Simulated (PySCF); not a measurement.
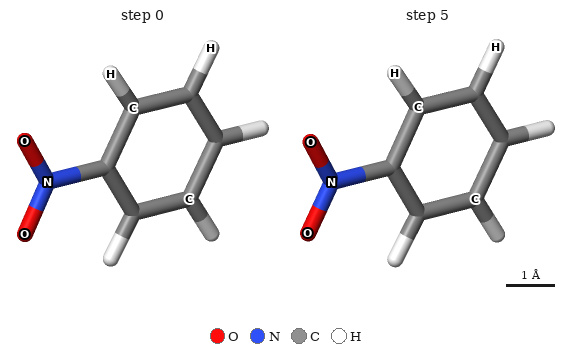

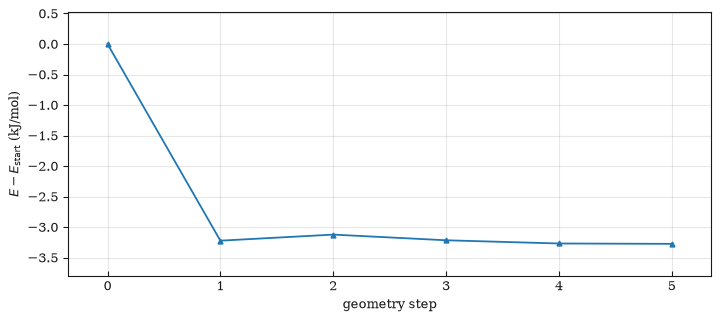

First and last geometry of a relaxation of C$_{6}$H$_{5}$NO$_{2}$, with the history of the run. The picture is a stick view, seen at a tilt.

The start comes from GFN2-xTB.

Computed with PBE0-D3(BJ)/def2-SVP geometry optimisation, gas phase (PySCF). 

What do the curves and the structures tell?

Answer. It converged. Over 5 geometry steps the energy falls by 3.27 kJ/mol. An O atom moves most after the best rigid fit: 0.057 Å. By element the largest moves are O 0.057 Å, H 0.027 Å, N 0.021 Å, C 0.014 Å. Some distances before and after: C–N 1.442 → 1.471 Å, C–H 1.079 → 1.092 Å, C–C 1.382 → 1.392 Å.

```json
{"step": "0", "E − E(0), kJ/mol": "0.00"}
{"step": "1", "E − E(0), kJ/mol": "-3.22"}
{"step": "2", "E − E(0), kJ/mol": "-3.12"}
{"step": "3", "E − E(0), kJ/mol": "-3.22"}
{"step": "4", "E − E(0), kJ/mol": "-3.27"}
{"step": "5", "E − E(0), kJ/mol": "-3.27"}
```

Time and hardware: the PBE0-D3(BJ)/def2-SVP geometry optimisation behind this (14 atoms in its input) took 87 s of wall time on one thread of Intel Xeon Platinum 8488C, with a peak memory of 0.6 GiB. The host was shared, so the time is rough.
